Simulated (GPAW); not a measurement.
## CuAu (P4/mmm): the Cu K absorption edge

Aim: the near-edge shape at the Cu K edge of CuAu (P4/mmm), and what the core hole does to it.

Main program and level: GPAW 26.7.0; X-ray absorption from dipole matrix elements to empty bands, plane-wave PAW LDA, without spin-orbit coupling.

The database entry behind the starting cell is an old determination (1936), so it need not match the best structure at ambient conditions.

**1. The starting structure**

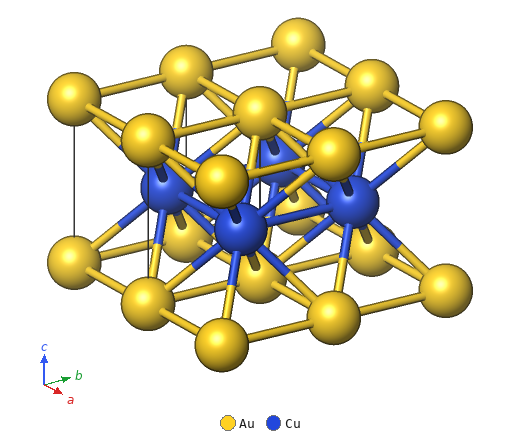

The cell as given, from a free direction (gold yellow, copper blue). 2×2×1 cells are drawn. Some periodic images of atoms are drawn too.

As a file:

```cif
data_structure
_symmetry_space_group_name_H-M 'P4/mmm'
_symmetry_Int_Tables_number 123
_cell_length_a 2.8107
_cell_length_b 2.8107
_cell_length_c 3.6850
_cell_angle_alpha 90.000
_cell_angle_beta 90.000
_cell_angle_gamma 90.000
_cell_volume 29.11
loop_
_atom_site_label
_atom_site_type_symbol
_atom_site_symmetry_multiplicity
_atom_site_Wyckoff_symbol
_atom_site_fract_x
_atom_site_fract_y
_atom_site_fract_z
_atom_site_occupancy
Au1 Au 1 a 0.00000 0.00000 0.00000 1
Cu1 Cu 1 d 0.50000 0.50000 0.50000 1
```

**2. The field without a hole**

A plain self-consistent run shows whether there is a gap, which decides the set-up of the core-hole run.

scf.py

```python
import numpy as np
from ase import Atoms
from ase.parallel import parprint, paropen
from gpaw import GPAW, PW, FermiDirac, Mixer, MixerDif, setup_paths
from gpaw.test import gen
setup_paths.insert(0, '.')
gen('Cu', name='nch1s', xcname='LDA', corehole=(1, 0, 0), write_xml=True)
from gpaw.mpi import world
world.barrier()

atoms = Atoms('AuCu',
    cell=[[2.81074946, 0, 0],
     [0, 2.81074946, 0],
     [0, 0, 3.685]],
    scaled_positions=[[0, 0, 0],
     [0.5, 0.5, 0.5]],
    pbc=True)
atoms.calc = calc = GPAW(legacy_gpaw=True, mode=PW(430), xc='LDA', setups={1: 'nch1s'},
    kpts={'size': (9, 9, 7), 'gamma': True}, occupations=FermiDirac(0.05),
    charge=0, mixer=Mixer(0.1, 5, 50), maxiter=150,
    convergence={'density': 0.0001}, txt='scf.txt')
energy = atoms.get_potential_energy() + calc.get_reference_energy()
ef = calc.get_fermi_level()
out = dict(energy=energy, fermi=ef, forces=atoms.get_forces().tolist())
parprint(f'all-electron energy {energy:.4f} eV, Fermi level {ef:.4f} eV')
ev = np.array([[calc.get_eigenvalues(k, s) for k in range(len(calc.get_ibz_k_points()))] for s in range(calc.get_number_of_spins())])
out['homo'], out['lumo'], out['counts'] = ev[ev < ef].max(), ev[ev > ef].min(), sorted(set((ev < ef).sum((0, 2)).tolist()))
out['filled'] = (ev[:, 0] < ef).sum(1).tolist()
import json
with paropen('out.json', 'w') as f:
    json.dump(out, f)
```

Command:

```console
$ OMP_NUM_THREADS=1 mpirun -n 4 gpaw python scf.py
```

Numbers of over 12 decimals in the logs are rounded to 6 here.

The program printed:

```text
Input parameters:
  convergence: {density: 0.0001}
  kpts: {gamma: True,
         size: (9, 9, 7)}
  maxiter: 150
  mixer: {backend: pulay,
          beta: 0.1,
          method: separate,
          nmaxold: 5,
          weight: 50}
  mode: {ecut: 430.0,
         name: pw}
  occupations: {fixmagmom: False,
                name: fermi-dirac,
                width: 0.05}
  setups: {1: nch1s}

Initialize ...

[... PAW data sets ...]

Reference energy: -561264.669988  # eV

Spin-paired calculation

[... convergence settings ...]
Symmetries present (total): 16
  [... symmetry matrices ...]

567 k-points: 9 x 9 x 7 Monkhorst-Pack grid
60 k-points in the irreducible part of the Brillouin zone
       k-points in crystal coordinates                weights
   0:     0.00000000    0.00000000    0.00000000          1/567
   1:     0.00000000    0.00000000    0.14285714          2/567
   2:     0.00000000    0.00000000    0.28571429          2/567
   3:     0.00000000    0.00000000    0.42857143          2/567
   4:     0.11111111    0.00000000    0.00000000          4/567
   5:     0.11111111    0.00000000    0.14285714          8/567
   6:     0.11111111    0.00000000    0.28571429          8/567
   7:     0.11111111    0.00000000    0.42857143          8/567
   8:     0.11111111    0.11111111    0.00000000          4/567
   9:     0.11111111    0.11111111    0.14285714          8/567
          ...
  59:     0.44444444    0.44444444    0.42857143          8/567

Wave functions: Plane wave expansion
  Cutoff energy: 430.000 eV
  Number of coefficients (min, max): 580, 609
  Pulay-stress correction: 0.000000 eV/Ang^3 (de/decut=0.000000)
  Using FFTW library
  Wavefunction extrapolation:
    Improved wavefunction reuse through dual PAW basis

Occupation numbers: Fermi-Dirac:
  width: 0.0500  # eV

Eigensolver
   Davidson(niter=2)

Densities:
  Coarse grid: 14*14*18 grid
  Fine grid: 28*28*36 grid
  Total Charge: 0.000000

Density mixing:
  Method: separate
  Backend: pulay
  Linear mixing parameter: 0.1
  old densities: 5
  Width of damping distribution: 1.1
  Damping of long wavelength oscillations: 50

[... Hamiltonian set-up ...]
Number of atoms: 2
Number of atomic orbitals: 18
Number of bands in calculation: 18
Number of valence electrons: 22
Bands to converge: occupied

... initialized

Initializing position-dependent things.

Density initialized from atomic densities
Creating initial wave functions:
  18 bands from LCAO basis set

Positions:
   0 Au     0.000000    0.000000    0.000000    ( 0.0000,  0.0000,  0.0000)
   1 Cu     1.405375    1.405375    1.842500    ( 0.0000,  0.0000,  0.0000)

Unit cell:
           periodic     x           y           z      points  spacing
  1. axis:    yes    2.810749    0.000000    0.000000    14     0.2008
  2. axis:    yes    0.000000    2.810749    0.000000    14     0.2008
  3. axis:    yes    0.000000    0.000000    3.685000    18     0.2047

  Lengths:   2.810749   2.810749   3.685000
  Angles:   90.000000  90.000000  90.000000

Effective grid spacing dv^(1/3) = 0.2021

iter:   1   -10.215955
iter:   2    -9.615843   -1.89  -1.25
iter:   3    -9.090800   -1.46  -1.37
iter:   4    -9.056918   -3.10  -1.84
iter:   5    -9.065721   -2.66  -1.96
iter:   6    -9.033858   -2.60  -2.63
iter:   7    -9.032120   -3.37  -2.76
iter:   8    -9.034446c  -3.92  -2.85
iter:   9    -9.030723c  -3.58  -2.63
iter:  10    -9.030724c  -6.06  -3.60
iter:  11    -9.030759c  -5.58  -3.65
iter:  12    -9.030765c  -7.28  -3.76
iter:  13    -9.030753c  -7.11  -3.77
iter:  14    -9.030752c  -7.82c -3.79
iter:  15    -9.030733c  -6.34  -3.81
iter:  16    -9.030714c  -6.08  -3.90
iter:  17    -9.030714c  -7.64c -4.69c

Converged after 17 iterations.

Dipole moment: (-0.000000, -0.000000, 0.000000) |e|*Ang

Energy contributions relative to reference atoms: (reference = -561264.669988)

Kinetic:        -21.384928
Potential:      +17.134049
External:        +0.000000
XC:              -5.022993
Entropy (-ST):   -0.003814
Local:           +0.245066
SIC:             +0.000000
--------------------------
Free energy:     -9.032620
Extrapolated:    -9.030714

Showing only first 2 kpts
 Kpt  Band  Eigenvalues  Occupancy
  0     9      7.33523    2.00000
  0    10      7.33523    2.00000
  0    11     10.89852    0.00000
  0    12     16.78740    0.00000

  1     9      7.18421    2.00000
  1    10      7.18421    2.00000
  1    11      9.50217    0.00000
  1    12     18.59501    0.00000

Fermi level: 8.76616

No gap
No difference between direct/indirect transitions

Forces in eV/Ang:
  0 Au   -0.00000   -0.00000    0.00000
  1 Cu    0.00000    0.00000    0.00000
Scalar-relativistic atomic LDA calculation for Cu (Copper, Z=29)
Core hole in 1s state (1s occupation: 2.0)
600 radial gridpoints.
|------------------------------------------------|
|------------------------------------------------|
[... the atom generator's iteration count ...]

Energy contributions:
-------------------------
Kinetic:    +1675.285700
XC:           -64.895881
Potential:  -3262.312180
-------------------------
Total:      -1651.922361

state      eigenvalue         ekin         rmax
-----------------------------------------------
1s^2.0 :  -324.467727   418.664247        0.034
2s^2.0 :   -38.956231    78.634526        0.197
2p^6.0 :   -33.679353    76.825479        0.158
3s^2.0 :    -4.193271    17.288793        0.614
3p^6.0 :    -2.647366    15.189343        0.619
3d^10.0:    -0.195673     9.285239        0.600
4s^1.0 :    -0.178486     1.169252        2.257
4p^0.0 :    -0.028757     0.396770        3.504
-----------------------------------------------
(units: Bohr and Hartree)

Generating PAW setup
Kinetic energy of the core from tauc = 1596.294566
Cutoffs:
rc(s)=2.200
rc(p)=2.200
rc(d)=2.000
rc(vbar)=1.800
rc(comp)=2.000
rc(nct)=2.200

Kinetic energy of the core states: 1581.264061
Charge: 0.0
Core electrons: 18.0
Valence electrons: 11.0
Pseudo-core charge: 0.387458
Shape function alpha=2.500
Pseudo-electron charge 4.216968
state    eigenvalue         norm
--------------------------------
4s(1) :    -0.178486     1.057125
*s    :     0.821514
4p(0) :    -0.028757     1.001617
*p    :     0.971243
3d(10):    -0.195673     0.277238
*d    :     0.804327
--------------------------------

Diagonalizing with gridspacing h=0.050

state   all-electron     PAW
-------------------------------
4s:      -0.178486    -0.178572
4p:      -0.028757    -0.028678
3d:      -0.195673    -0.196155
*f:                    0.071609
-------------------------------
all-electron energy -561273.7007 eV, Fermi level 8.7662 eV
```

It took 8.8 s on 4 MPI ranks of Arm Neoverse V2, shared host; peak memory 0.16 GiB; 31 s of CPU time.

The mesh shows no gap, so the system is treated as a metal and the core electron is put at the Fermi level (neutral cell).

**3. Spectrum without a core hole, Cu atom 2**

Without a hole the spectrum is the empty density of states of the right symmetry on the absorber, weighted by matrix elements. It needs only the small cell and serves as the baseline. The data set with a hole of occupation 0 only carries the core orbital.

The absorber has 8 Au at 2.71 Å and 4 Cu at 2.81 Å (distorted cuboctahedral, site symmetry 4/mmm).

xas.py

```python
import numpy as np
from ase import Atoms
from ase.parallel import parprint, paropen
from gpaw import GPAW, PW, FermiDirac, Mixer, MixerDif, setup_paths
from gpaw.test import gen
setup_paths.insert(0, '.')
gen('Cu', name='nch1s', xcname='LDA', corehole=(1, 0, 0), write_xml=True)
from gpaw.mpi import world
world.barrier()

atoms = Atoms('AuCu',
    cell=[[2.81074946, 0, 0],
     [0, 2.81074946, 0],
     [0, 0, 3.685]],
    scaled_positions=[[0, 0, 0],
     [0.5, 0.5, 0.5]],
    pbc=True)
atoms.calc = calc = GPAW(legacy_gpaw=True, mode=PW(430), xc='LDA', setups={1: 'nch1s'},
    kpts={'size': (12, 12, 9), 'gamma': True}, occupations=FermiDirac(0.1),
    charge=0, mixer=Mixer(0.1, 5, 50), maxiter=150,
    convergence={'density': 0.0001}, txt='scf.txt')
energy = atoms.get_potential_energy() + calc.get_reference_energy()
ef = calc.get_fermi_level()
out = dict(energy=energy, fermi=ef, forces=atoms.get_forces().tolist())
parprint(f'all-electron energy {energy:.4f} eV, Fermi level {ef:.4f} eV')
ev = np.array([[calc.get_eigenvalues(k, s) for k in range(len(calc.get_ibz_k_points()))] for s in range(calc.get_number_of_spins())])
out['homo'], out['lumo'], out['counts'] = ev[ev < ef].max(), ev[ev > ef].min(), sorted(set((ev < ef).sum((0, 2)).tolist()))
out['filled'] = (ev[:, 0] < ef).sum(1).tolist()

from ase.units import Ha
from gpaw.xas import dipole_matrix_elements
nb = int(calc.get_number_of_electrons() / 2) + 21
top = nb
nscf = calc.fixed_density(kpts={'size': (9, 9, 7), 'gamma': True},
    convergence={'eigenstates': 1.0}, txt='nscf.txt')
nscf.diagonalize_full_hamiltonian(nbands=nb)
cell = atoms.cell.array
ops = [cell.T @ U.T @ np.linalg.inv(cell.T) for U in nscf.wfs.kd.symmetry.op_scc]
E = np.arange(-25, 34, 0.1)
fwhm = np.interp(E, [4, 25], [1.55, 3.5])
Y, X, zero, highest = 0, 0, 1e9, 1e9
for spin in range(nscf.get_number_of_spins()):
    wfs = nscf.wfs
    A = dipole_matrix_elements(wfs.setups[1])
    eps = np.zeros((wfs.kd.nibzkpts, nb))
    d = np.zeros((3, A.shape[1], wfs.kd.nibzkpts, nb), complex)
    for kpt in wfs.kpt_u:
        if kpt.s == spin and 1 in kpt.P_ani:
            eps[kpt.k] = kpt.eps_n * Ha
            d[:, :, kpt.k] = (kpt.weight * wfs.nspins / 2) ** 0.5 * np.inner(A, kpt.P_ani[1])
    world.sum(eps)
    world.sum(d)
    T = np.einsum('amkn,bmkn->abkn', d, d.conj()).real
    T = sum(np.einsum('ai,ijkn,bj->abkn', R, T, R) for R in ops) / len(ops)
    empty = eps > ef
    zero, highest = min(zero, eps[empty].min()), min(highest, eps[:, top - 1].min())
    lines = [(eps, T, empty)] if spin == 0 else lines + [(eps, T, empty)]
for eps, T, empty in lines:
    f = np.einsum('aakn->akn', T).reshape(3, -1)
    x = eps.ravel() - zero
    w = np.interp(x, E, fwhm) / 2.35482
    g = np.exp(-0.5 * ((E[:, None] - x) / w) ** 2) / (w * (2 * np.pi) ** 0.5)
    Y = Y + (f * empty.ravel()) @ g.T
    X = X + (f * ~empty.ravel()) @ g.T
out.update(E=E.round(2).tolist(), xas=Y.tolist(), xes=X.tolist(), zero=zero, valid=highest - zero, nk=len(eps), nb=nb)
for i in range(0, len(E), 10):
    parprint(f'{E[i]:7.2f}', *(f'{v:10.3e}' for v in Y[:, i]))
import json
with paropen('out.json', 'w') as f:
    json.dump(out, f)
```

Command:

```console
$ OMP_NUM_THREADS=1 mpirun -n 4 gpaw python xas.py
```

The program printed:

```text
Input parameters:
  convergence: {density: 0.0001}
  kpts: {gamma: True,
         size: (12, 12, 9)}
  maxiter: 150
  mixer: {backend: pulay,
          beta: 0.1,
          method: separate,
          nmaxold: 5,
          weight: 50}
  mode: {ecut: 430.0,
         name: pw}
  occupations: {fixmagmom: False,
                name: fermi-dirac,
                width: 0.1}
  setups: {1: nch1s}

Initialize ...

[...]
*d    :     0.804327
--------------------------------

Diagonalizing with gridspacing h=0.050

state   all-electron     PAW
-------------------------------
4s:      -0.178486    -0.178572
4p:      -0.028757    -0.028678
3d:      -0.195673    -0.196155
*f:                    0.071609
-------------------------------
all-electron energy -561273.6830 eV, Fermi level 8.7714 eV
[...]
32.00  1.325e-07  1.325e-07  1.240e-07
  33.00  1.532e-07  1.532e-07  1.471e-07
[key lines of the parts left out:]
Converged after 16 iterations.
Dipole moment: (-0.000000, -0.000000, 0.000000) |e|*Ang
Free energy:     -9.023856
Fermi level: 8.77139
```

The job ended after 16 s (4 MPI ranks; peak memory 0.22 GiB; 63 s of CPU time).

The Cu K spectrum, Cu atom 2, no core hole (energy from the lowest empty level; intensity scaled to a mean of 1 over the first 20 eV; polarised curves are means over the symmetry-equivalent atoms):

```csv
E (eV),isotropic,ε ⊥ c,ε ∥ c
-2.0,0.00,0.00,0.00
-0.5,0.08,0.09,0.06
1.0,0.40,0.44,0.34
2.5,0.41,0.41,0.40
4.0,0.42,0.42,0.41
5.5,0.50,0.49,0.52
7.0,0.69,0.69,0.69
8.5,1.00,1.06,0.88
10.0,1.41,1.47,1.31
11.5,1.64,1.66,1.61
13.0,1.61,1.53,1.77
14.5,1.39,1.32,1.54
16.0,1.16,1.14,1.19
17.5,1.09,1.11,1.05
19.0,1.34,1.38,1.25
20.5,1.32,1.30,1.34
22.0,1.15,1.07,1.30
23.5,0.99,0.94,1.07
25.0,0.78,0.79,0.76
26.5,0.67,0.70,0.60
28.0,0.67,0.74,0.53
29.5,0.66,0.73,0.53
31.0,0.68,0.71,0.62
```

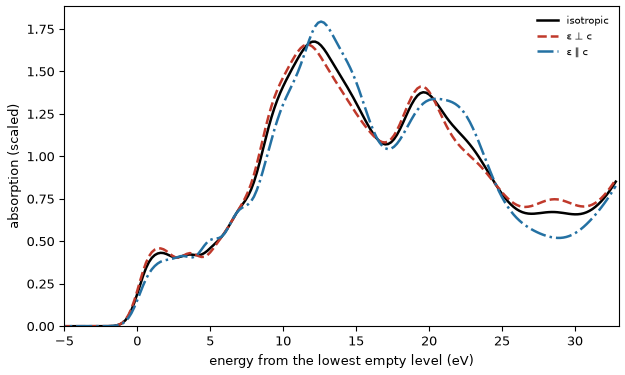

The Cu K edge, Cu atom 2, no core hole: main maxima at 12.2 and 19.6 eV.

Main maxima below 30 eV (height): 12.2 eV (1.68) and 19.6 eV (1.38). A K edge sees empty p states on the absorber.

The same matrix elements for filled bands give the Cu K emission of Cu atom 2 (ground-state approximation; energy from the lowest empty level, largest value 1):

```csv
E (eV),emission
-24.0,0.00
-22.5,0.00
-21.0,0.00
-19.5,0.00
-18.0,0.00
-16.5,0.00
-15.0,0.00
-13.5,0.00
-12.0,0.00
-10.5,0.00
-9.0,0.05
-7.5,0.28
-6.0,0.82
-4.5,0.85
-3.0,0.58
-1.5,0.44
0.0,0.30
1.5,0.01
3.0,0.00
```

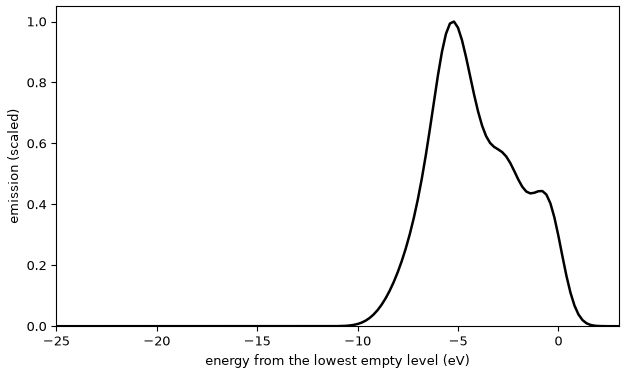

X-ray emission from the filled bands.

Emission maxima: -5.2 eV (1.00).

**4. Reference energy of the supercell**

The photon energy needs a difference of total energies, so the cell and mesh of the coming hole run are first run without a hole.

scf.py: that of step 2 with these lines changed.

```diff
@@ -10,11 +10,25 @@
 
-atoms = Atoms('AuCu',
-    cell=[[2.81074946, 0, 0],
-     [0, 2.81074946, 0],
-     [0, 0, 3.685]],
+atoms = Atoms('Au8Cu8',
+    cell=[[5.62149891, 0, 3.685],
+     [0, 5.62149891, 3.685],
+     [-5.62149891, 0, 3.685]],
     scaled_positions=[[0, 0, 0],
-     [0.5, 0.5, 0.5]],
+     [0.5, 0, 0.5],
+     [0.25, 0, 0.75],
+     [0.25, 0.5, 0.25],
+     [0.75, 0, 0.25],
+     [0, 0.5, 0.5],
+     [0.75, 0.5, 0.75],
+     [0.5, 0.5, 0],
+     [0.25, 0.25, 0],
+     [0.75, 0.25, 0.5],
+     [0.5, 0.25, 0.75],
+     [0.5, 0.75, 0.25],
+     [0, 0.25, 0.25],
+     [0.25, 0.75, 0.5],
+     [0, 0.75, 0.75],
+     [0.75, 0.75, 0]],
     pbc=True)
-atoms.calc = calc = GPAW(legacy_gpaw=True, mode=PW(430), xc='LDA', setups={1: 'nch1s'},
-    kpts={'size': (9, 9, 7), 'gamma': True}, occupations=FermiDirac(0.05),
+atoms.calc = calc = GPAW(legacy_gpaw=True, mode=PW(430), xc='LDA', setups={8: 'nch1s'},
+    kpts={'size': (5, 5, 5), 'gamma': True}, occupations=FermiDirac(0.1),
     charge=0, mixer=Mixer(0.1, 5, 50), maxiter=150,
```

Command:

```console
$ OMP_NUM_THREADS=1 mpirun -n 4 gpaw python scf.py
```

The program printed:

```text
Input parameters:
  convergence: {density: 0.0001}
  kpts: {gamma: True,
         size: (5, 5, 5)}
  maxiter: 150
  mixer: {backend: pulay,
          beta: 0.1,
          method: separate,
          nmaxold: 5,
          weight: 50}
  mode: {ecut: 430.0,
         name: pw}
  occupations: {fixmagmom: False,
                name: fermi-dirac,
                width: 0.1}
  setups: {8: nch1s}

Initialize ...

[...]
*s    :     0.821514
4p(0) :    -0.028757     1.001617
*p    :     0.971243
3d(10):    -0.195673     0.277238
*d    :     0.804327
--------------------------------

Diagonalizing with gridspacing h=0.050

state   all-electron     PAW
-------------------------------
4s:      -0.178486    -0.178572
4p:      -0.028757    -0.028678
3d:      -0.195673    -0.196155
*f:                    0.071609
-------------------------------
all-electron energy -4490189.4772 eV, Fermi level 8.8176 eV
[key lines of the parts left out:]
Converged after 21 iterations.
Dipole moment: (0.000000, 0.000000, 0.000000) |e|*Ang
Free energy:    -72.196503
Fermi level: 8.81757
```

Run time: 4.2 min. Hardware: 4 MPI ranks; peak memory 0.47 GiB; 17 min of CPU time.

Reference energy: -4490189.477 eV with the cores included.

(Continued in part 2 of 2.)

[Banner, clock and machine lines of the logs are left out without a mark of their own.]

[Logs are printed without paths, hosts, clocks, repeated set-up lines and the standing remarks that a program may print on its own settings, such as how far it seeks lower states.]

[Hosts, paths, dates, database ids (printed as entryN), source tags and the programs' standing remarks are cut or masked in the printed files.]

[Lists of maxima count a maximum above −3 eV only where it reaches 4 % of the highest in the window and stands out from its surroundings by 2 % of it (1.5 % where it reaches 55 %); shoulders and weaker maxima are passed over, and of the rest the first, up to two pre-edge ones and the few strongest are named.]
